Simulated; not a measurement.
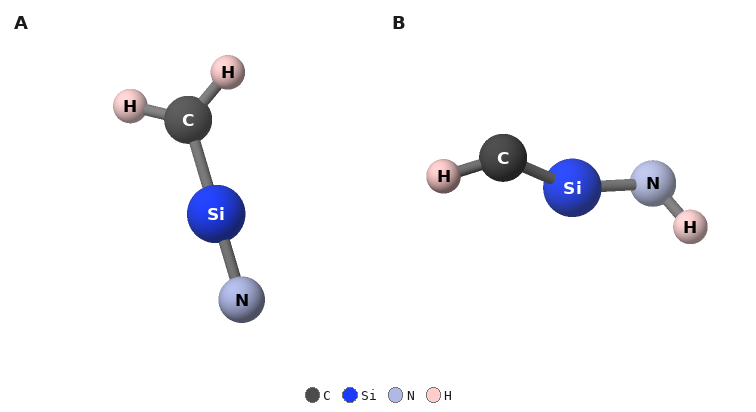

2 stationary structures of one formula. The species has charge −1 and is a spin singlet. Geometries: PBE0-D4/def2-TZVPD. Electronic energies: PBE-D4/def2-TZVPPD, without zero-point energy. No frequency run is at hand to confirm each as a minimum.

Rank them by energy, lowest first.

Answer. A is lowest; B lies 0.210 eV above it.

Time and hardware: of two timed runs behind this (PBE-D4/def2-TZVPPD), the shorter took 1.4 s of wall time and the longer 1.5 s, on 2 threads of Arm Neoverse V1. Shared hosts; development build.
